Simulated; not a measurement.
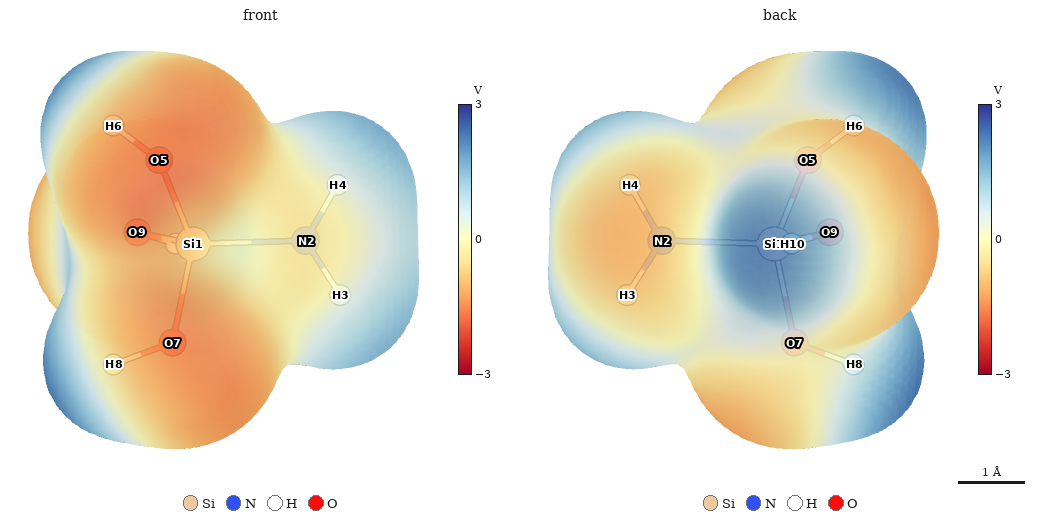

*H5NO3Si. The molecular electrostatic potential painted on the density surface at 0.002 e/bohr³, seen from the front and from behind; red is negative and blue positive.*

Theory: RKS BLYP-D4/6-31G* in the program.

```xyz
10

Si   -0.0646   -0.0804    0.1706
N    -0.0968   -0.1262    1.8962
H    -0.6634    0.5801    2.3677
H     0.7938   -0.2522    2.3788
O     1.5063    0.0507   -0.3872
H     1.7287   -0.6562   -1.0258
O    -1.0345    1.2147   -0.2492
H    -1.4377    1.1244   -1.1356
O    -0.6514   -1.4921   -0.5315
H    -1.1733   -2.0111    0.1128
```

Q: Which sites attract a positive test charge, and which a negative one?

A: A positive charge is drawn to the negative regions and a negative charge to the positive ones. The most negative region (about −1.6 V) lies over O5, the most positive (about +2.3 V) over H6, H8 and H10. O5 is a likely acceptor of a hydrogen bond.

The BLYP-D4/6-31G* relaxation behind this (10 atoms in its input) took 82 s on one thread of Arm Neoverse V2, with a peak memory of 0.12 GiB. The host was shared, so the time is rough. The program was a development build.
